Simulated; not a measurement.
# Filling a hard-walled sphere of radius 4.81 bohr*, 24 to 30 electrons, part 2 of 2

a radial solver, non-relativistic spin-polarised Kohn-Sham, exchange-only LDA, spherically averaged shells.

**7. N = 29**

Candidate: add 1f down. Settings of this run:

```ini
kind = hard wall
xc = LDAX
radius = 4.81  # bohr
z = 0  # e
electrons = 29
background = 0  # e
configuration = 1s2 1p6 1d10 1f(up 7, down 4)
```

From the run's result record (rounded, not every field):

```text
status: converged
energy_total [hartree]: 126.500743
energy_kinetic [hartree]: 27.05865
energy_external [hartree]: 0.0
energy_hartree [hartree]: 108.948
energy_xc [hartree]: -9.505898
energy_background [hartree]: 0.0
orbitals [level, occupation, hartree, mean radius in bohr]:
  - ["1s up", 1, 7.68492, 3.44281]
  - ["1p up", 3, 7.78117, 3.51676]
  - ["1d up", 5, 7.95729, 3.59104]
  - ["1f up", 7, 8.20505, 3.65838]
  - ["1s down", 1, 7.71364, 3.43201]
  - ["1p down", 3, 7.81084, 3.51048]
  - ["1d down", 5, 7.98779, 3.5874]
  - ["1f down", 4, 8.23618, 3.65629]
r2_mean [bohr^2]: 13.1997
mag [bohr magneton]: 3
err: 8.8e-10
```

Candidate: add 1g up. Changed: configuration = 1s2 1p6 1d10 1f(up 7, down 3) 1g(up 1, down 0).

Result:

```text
status: converged
energy_total [hartree]: 126.773157
energy_kinetic [hartree]: 27.41093
energy_external [hartree]: 0.0
energy_hartree [hartree]: 108.9104
energy_xc [hartree]: -9.54817
energy_background [hartree]: 0.0
orbitals [level, occupation, hartree, mean radius in bohr]:
  - ["1s up", 1, 7.67475, 3.44532]
  - ["1p up", 3, 7.77078, 3.51821]
  - ["1d up", 5, 7.94671, 3.59185]
  - ["1f up", 7, 8.19433, 3.65881]
  - ["1g up", 1, 8.50834, 3.71843]
  - ["1s down", 1, 7.72254, 3.42582]
  - ["1p down", 3, 7.82028, 3.50664]
  - ["1d down", 5, 7.99773, 3.58496]
  - ["1f down", 3, 8.24652, 3.65471]
r2_mean [bohr^2]: 13.20967
mag [bohr magneton]: 5
err: 1.1e-09
```

Candidate: add 2s up. Changed: configuration = 1s2 1p6 1d10 2s(up 1, down 0) 1f(up 7, down 3).

Result:

```text
status: converged
energy_total [hartree]: 126.824559
energy_kinetic [hartree]: 26.94278
energy_external [hartree]: 0.0
energy_hartree [hartree]: 109.3149
energy_xc [hartree]: -9.433125
energy_background [hartree]: 0.0
orbitals [level, occupation, hartree, mean radius in bohr]:
  - ["1s up", 1, 7.69458, 3.46417]
  - ["1p up", 3, 7.78916, 3.53238]
  - ["1d up", 5, 7.96333, 3.60215]
  - ["2s up", 1, 8.59462, 2.11396]
  - ["1f up", 7, 8.20929, 3.66632]
  - ["1s down", 1, 7.74222, 3.47791]
  - ["1p down", 3, 7.83539, 3.53695]
  - ["1d down", 5, 8.00889, 3.60327]
  - ["1f down", 3, 8.25463, 3.66633]
r2_mean [bohr^2]: 13.01393
mag [bohr magneton]: 5
err: 1.7e-09
```

Candidate: move 1f up to 1f down. Changed: configuration = 1s2 1p6 1d10 1f(up 6, down 5).

Result:

```text
status: converged
energy_total [hartree]: 126.521472
energy_kinetic [hartree]: 27.05867
energy_external [hartree]: 0.0
energy_hartree [hartree]: 108.9478
energy_xc [hartree]: -9.485004
energy_background [hartree]: 0.0
orbitals [level, occupation, hartree, mean radius in bohr]:
  - ["1s up", 1, 7.69406, 3.43949]
  - ["1p up", 3, 7.79061, 3.51482]
  - ["1d up", 5, 7.96698, 3.58992]
  - ["1f up", 6, 8.21494, 3.65774]
  - ["1s down", 1, 7.70362, 3.4359]
  - ["1p down", 3, 7.80048, 3.51274]
  - ["1d down", 5, 7.97713, 3.58871]
  - ["1f down", 5, 8.22529, 3.65705]
r2_mean [bohr^2]: 13.19977
mag [bohr magneton]: 1
err: 7.2e-10
```

| candidate | configuration | above the lowest (hartree*) |
| --- | --- | --- |
| add 1f down | 1s2 1p6 1d10 1f(up 7, down 4) | lowest |
| add 1g up | 1s2 1p6 1d10 1f(up 7, down 3) 1g(up 1, down 0) | 0.272 |
| add 2s up | 1s2 1p6 1d10 2s(up 1, down 0) 1f(up 7, down 3) | 0.324 |
| move 1f up to 1f down | 1s2 1p6 1d10 1f(up 6, down 5) | 0.0207 |

The series goes on from 1s2 1p6 1d10 1f(up 7, down 4).

**8. N = 30**

Candidate: add 1f down. Settings of this run:

```ini
kind = hard wall
xc = LDAX
radius = 4.81  # bohr
z = 0  # e
electrons = 30
background = 0  # e
configuration = 1s2 1p6 1d10 1f(up 7, down 5)
```

From the run's result record (rounded, not every field):

```text
status: converged
energy_total [hartree]: 134.856088
energy_kinetic [hartree]: 28.4619
energy_external [hartree]: 0.0
energy_hartree [hartree]: 116.3303
energy_xc [hartree]: -9.936071
energy_background [hartree]: 0.0
orbitals [level, occupation, hartree, mean radius in bohr]:
  - ["1s up", 1, 7.93701, 3.45326]
  - ["1p up", 3, 8.03252, 3.52535]
  - ["1d up", 5, 8.20764, 3.59819]
  - ["1f up", 7, 8.45431, 3.66444]
  - ["1s down", 1, 7.95575, 3.4465]
  - ["1p down", 3, 8.05184, 3.52139]
  - ["1d down", 5, 8.22749, 3.59589]
  - ["1f down", 5, 8.47454, 3.66311]
r2_mean [bohr^2]: 13.26827
mag [bohr magneton]: 2
err: 7.6e-12
```

Candidate: add 1g up. Changed: configuration = 1s2 1p6 1d10 1f(up 7, down 4) 1g(up 1, down 0).

Result:

```text
status: converged
energy_total [hartree]: 135.138551
energy_kinetic [hartree]: 28.81324
energy_external [hartree]: 0.0
energy_hartree [hartree]: 116.2924
energy_xc [hartree]: -9.967118
energy_background [hartree]: 0.0
orbitals [level, occupation, hartree, mean radius in bohr]:
  - ["1s up", 1, 7.92687, 3.45573]
  - ["1p up", 3, 8.02215, 3.52678]
  - ["1d up", 5, 8.19708, 3.599]
  - ["1f up", 7, 8.44361, 3.66487]
  - ["1g up", 1, 8.75648, 3.72363]
  - ["1s down", 1, 7.9642, 3.44085]
  - ["1p down", 3, 8.06077, 3.51785]
  - ["1d down", 5, 8.23688, 3.59363]
  - ["1f down", 4, 8.48431, 3.66164]
r2_mean [bohr^2]: 13.27779
mag [bohr magneton]: 4
err: 7.9e-12
```

Candidate: add 1g down. Changed: configuration = 1s2 1p6 1d10 1f(up 7, down 4) 1g(up 0, down 1).

Result:

```text
status: converged
energy_total [hartree]: 135.169344
energy_kinetic [hartree]: 28.81335
energy_external [hartree]: 0.0
energy_hartree [hartree]: 116.2921
energy_xc [hartree]: -9.936061
energy_background [hartree]: 0.0
orbitals [level, occupation, hartree, mean radius in bohr]:
  - ["1s up", 1, 7.93544, 3.45147]
  - ["1p up", 3, 8.03108, 3.52405]
  - ["1d up", 5, 8.20637, 3.59723]
  - ["1f up", 7, 8.45318, 3.66372]
  - ["1s down", 1, 7.95438, 3.44604]
  - ["1p down", 3, 8.05052, 3.52115]
  - ["1d down", 5, 8.2262, 3.59575]
  - ["1f down", 4, 8.47328, 3.66303]
  - ["1g down", 1, 8.78654, 3.72265]
r2_mean [bohr^2]: 13.27795
mag [bohr magneton]: 2
err: 8.5e-12
```

Candidate: move 1f up to 1f down. Changed: configuration = 1s2 1p6 1d10 1f(up 6, down 6).

Result:

```text
status: converged
energy_total [hartree]: 134.866203
energy_kinetic [hartree]: 28.4619
energy_external [hartree]: 0.0
energy_hartree [hartree]: 116.3302
energy_xc [hartree]: -9.925877
energy_background [hartree]: 0.0
orbitals [level, occupation, hartree, mean radius in bohr]:
  - ["1s up", 1, 7.94618, 3.45001]
  - ["1p up", 3, 8.04196, 3.52344]
  - ["1d up", 5, 8.21734, 3.59708]
  - ["1f up", 6, 8.46419, 3.6638]
  - ["1s down", 1, 7.94618, 3.45001]
  - ["1p down", 3, 8.04196, 3.52344]
  - ["1d down", 5, 8.21734, 3.59708]
  - ["1f down", 6, 8.46419, 3.6638]
r2_mean [bohr^2]: 13.26829
mag [bohr magneton]: 0
err: 1.9e-09
```

| candidate | configuration | above the lowest (hartree*) |
| --- | --- | --- |
| add 1f down | 1s2 1p6 1d10 1f(up 7, down 5) | lowest |
| add 1g up | 1s2 1p6 1d10 1f(up 7, down 4) 1g(up 1, down 0) | 0.282 |
| add 1g down | 1s2 1p6 1d10 1f(up 7, down 4) 1g(up 0, down 1) | 0.313 |
| move 1f up to 1f down | 1s2 1p6 1d10 1f(up 6, down 6) | 0.0101 |

The series goes on from 1s2 1p6 1d10 1f(up 7, down 5).

From the same record, its empty bound levels (hartree) and its density (bohr, e/bohr³):

```text
empty: [["2s up", 8.8224], ["2p up", 9.1708], ["1g up", 8.7673], ["2d up", 9.5952], ["2s down", 8.8283], ["2p down", 9.1795], ["1g down", 8.7878], ["2d down", 9.606]]
r: [0.1457, 0.3847, 0.6236, 0.8625, 1.101, 1.34, 1.579, 1.818, 2.057, 2.296, 2.535, 2.774, 3.013, 3.252, 3.491, 3.73, 3.969, 4.208, 4.447, 4.686]
n: [0.0008817, 0.001033, 0.001366, 0.001979, 0.003046, 0.004858, 0.007846, 0.01262, 0.01995, 0.03068, 0.04552, 0.06461, 0.08678, 0.1087, 0.1245, 0.1263, 0.1082, 0.07194, 0.03064, 0.003755]
```

**9. Trends over these counts**

| N | configuration | unpaired | chemical potential (hartree*) | addition energy (hartree*) | rms radius (bohr*) |
| --- | --- | --- | --- | --- | --- |
| 24 | 1s2 1p6 1d10 1f(up 6, down 0) | 6 | 6.842 | 0.241 | 3.58 |
| 25 | 1s2 1p6 1d10 1f(up 7, down 0) | 7 | 7.084 | 0.321 | 3.59 |
| 26 | 1s2 1p6 1d10 1f(up 7, down 1) | 6 | 7.404 | 0.237 | 3.60 |
| 27 | 1s2 1p6 1d10 1f(up 7, down 2) | 5 | 7.642 | 0.238 | 3.61 |
| 28 | 1s2 1p6 1d10 1f(up 7, down 3) | 4 | 7.879 | 0.238 | 3.62 |
| 29 | 1s2 1p6 1d10 1f(up 7, down 4) | 3 | 8.117 | 0.238 | 3.63 |
| 30 | 1s2 1p6 1d10 1f(up 7, down 5) | 2 | 8.355 | - | 3.64 |

Chemical potential E(N) - E(N-1); addition energy E(N+1) + E(N-1) - 2E(N).

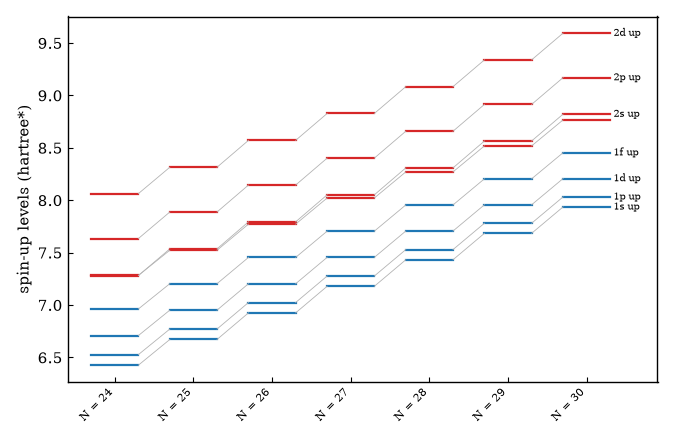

Spin-up levels of the kept configurations; wholly or partly filled blue, empty red.

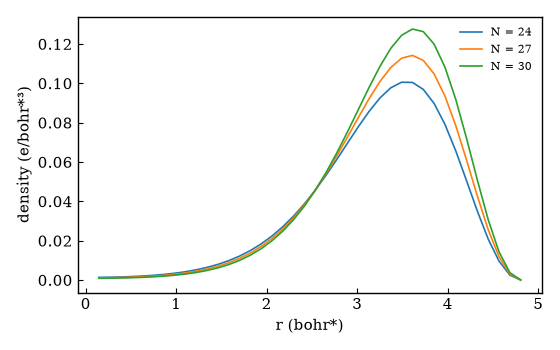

Electron densities along the radius.

**10. Summary of results**

The summary covers parts 1 to 2.

```
               quantity                                       value
     closed shells at N                          none in this range
largest addition energy  0.321 hartree* at N = 25 (of N = 24 to 29)
most unpaired electrons                                 7 at N = 25
configuration at N = 30               1s2 1p6 1d10 1f(up 7, down 5)
```

No closed-shell configuration falls in this range; the second difference peaks at N = 25, where a shell is half full. Among the lowest states kept at each count, up to 7 electrons are unpaired (N = 25), since exchange favours parallel spins. Only a few candidates are tried at each count, so a lower state may have been missed.
